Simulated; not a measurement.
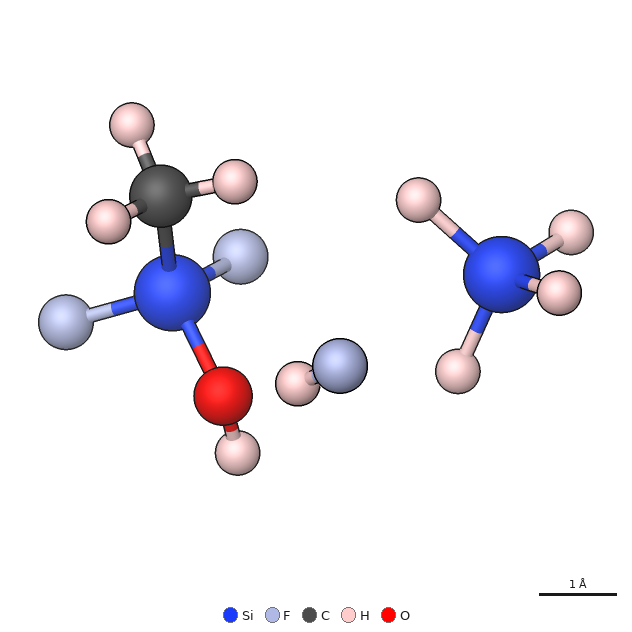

Simulated data, not a measurement (program: the program).

Ball-and-stick drawing of a structure.

Description:

Formula CH9F3OSi2. Judged by distances it falls into 3 fragments: CH4F2OSi, SiH4, HF. The point group is C1. Coordination: 2 Si tetrahedral; 1 C tetrahedral; 1 O bent.

Cost: the PBE0-D4/def2-TZVP run behind this (16 atoms in its input) needed 80 s of wall time on one NVIDIA H100 GPU, with 4 threads of AMD EPYC 7R13. The host and GPU were shared, so the time is rough. The program was a development build.
